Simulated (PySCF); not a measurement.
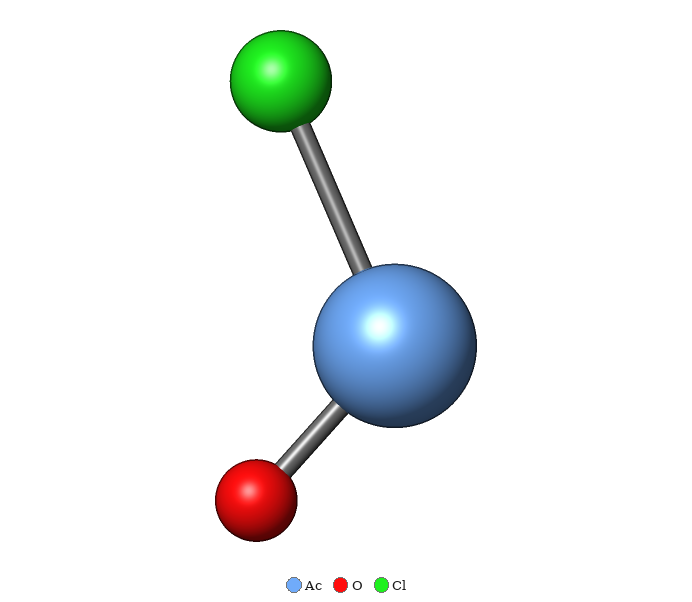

Simulated data, not a measurement (program: PySCF).

Ball-and-stick drawing of a structure. Every bond is drawn as one stick, whatever its order.

The species is neutral and a spin singlet.

Description:

The molecule is AcClO. This geometry has Cs symmetry. Coordination: 1 Ac bent.

The search tried a few shapes and spins; others may lie lower.

Cost: the PySCF run behind this (3 atoms in its input) needed 96 s (wall time) on 2 threads of Arm Neoverse V2. The host was shared with other jobs, which can slow a run.
